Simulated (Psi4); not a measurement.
## Energy and gradient calculation, with input and output: CCl2FNSi (charge +1)

- system: CCl2FNSi, charge +1, multiplicity 2
- method: HSE06/cc-pVDZ, UKS (Psi4 1.11)

The run did not end well. The geometry is that of the parent species in another charge or spin state. The geometry comes from this level: PBE0-D4/def2-TZVP.

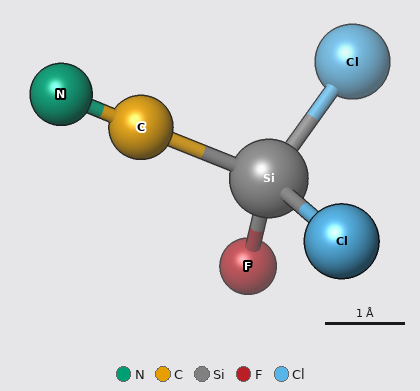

**Figure 1.** The input geometry (ball-and-stick view, seen at a tilt).

**What the run reported**

| quantity | value |
| --- | --- |
| outcome | stopped at the time limit |
| hardware | 1 thread of Intel Xeon @ 2.50GHz (Skylake/Cascade Lake), 32 GiB of memory available, shared host |
| wall time | 5.3 min |
| peak memory | 1.3 GiB |

**What went wrong**

The run was cut off by its time limit, so the output is incomplete.

**Input (job.json)**
```
{
 "schema_name": "qcschema_input",
 "schema_version": 1,
 "molecule": {
  "schema_name": "qcschema_molecule",
  "schema_version": 2,
  "symbols": ["N", "C", "Si", "F", "Cl", "Cl"],
  "geometry": [3.31193401, -2.57191726, 2.10553285, 1.74440619, -1.44242795, 1.10719054, -0.72168641, 0.3974094, -0.4712977, -2.78073199, -1.51537138, -1.43392418, 0.79916518, 2.22439662, -3.4251286, -2.2735295, 2.78677912, 2.03013278],
  "molecular_charge": 1,
  "molecular_multiplicity": 2,
  "fix_symmetry": "c1",
  "fix_com": true,
  "fix_orientation": true
 },
 "driver": "gradient",
 "model": {
  "method": "hse06",
  "basis": "cc-pVDZ"
 },
 "keywords": {
  "reference": "uks",
  "puream": true,
  "e_convergence": 1e-09,
  "d_convergence": 1e-08,
  "scf_type": "pk",
  "dft_radial_points": 99,
  "dft_spherical_points": 590,
  "maxiter": 100
 }
}
```

Command:
```bash
psi4 --qcschema job.json -n 1 --memory 2200MB
```

**File result.json**
```
{
 "driver": "gradient",
 "model": {
  "method": "hse06",
  "basis": "cc-pVDZ"
 }
}
```
